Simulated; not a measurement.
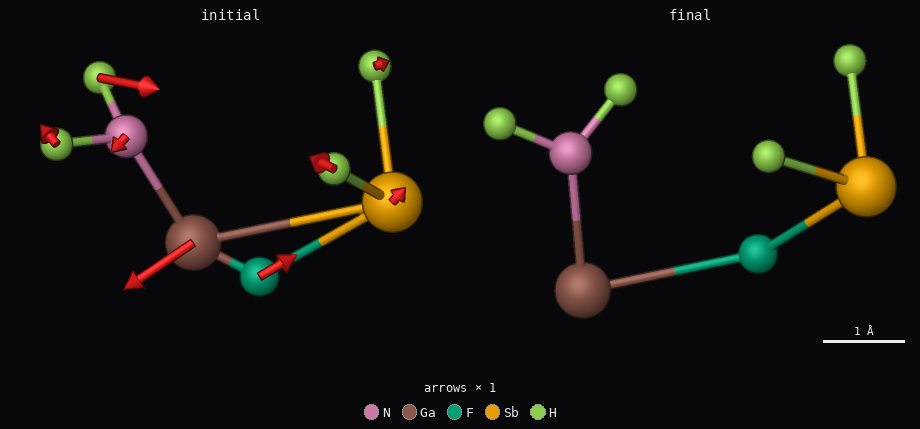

The structure of GaSbNH$_{4}$F before (left) and after (right) a relaxation, at one scale. The red arrows give the displacements, at their true length.

A ball-and-stick model, seen at a tilt.

The run was meant to prepare an end point of a later path (torsion) calculation, from a guessed geometry; whether the relaxed structure still is that end point isn't judged here.

All numbers below come from an electronic-structure code, RKS r2SCAN-D4/def2-SVP. (no spin polarisation; force threshold 0.015 eV/Å; at most 40 steps)

Describe what moved and what it gained.

The atom that moves furthest after the best rigid fit is the Ga atom (1.06 Å). By element the largest moves are Ga 1.06 Å, H 0.99 Å, F 0.57 Å, N 0.29 Å, Sb 0.27 Å. Near-neighbour distances that change, for instance: F–Ga 0.931 → 2.228 Å, Ga–Sb 2.694 → 3.911 Å, Ga–N 1.689 → 1.883 Å, F–Sb 2.163 → 2.010 Å. Bond angles that change, for instance: N–Ga–F 146.5° → 85.3°, Ga–F–Sb 115.2° → 134.6°, Ga–N–H 114.3° → 125.0°. Among other motions, groups turn about F–Sb by about 45°, F–Ga by about 40°. After 25 accepted moves (27 points after the start) the energy has fallen by 6327.6 kJ/mol. The largest force component goes from 320 to 0.013 eV/Å. The line search rejected the trial steps at points 19, 21 of the run, counted from 0. The forces were under the threshold at step 17 (counted from 0), but the run went on from there.

Timing: the r2SCAN-D4/def2-SVP relaxation behind this (8 atoms in its input) took 71 s of wall time on 2 threads of Intel Xeon Platinum 8488C (Sapphire Rapids), with a peak memory of 0.19 GiB. The command was `dft run input.yaml --threads 2 --pin off --max-ram 3072MiB --backend cpu --events-out ev --progress --plain --runs-dir out`. The host was shared, and the program was a development build.
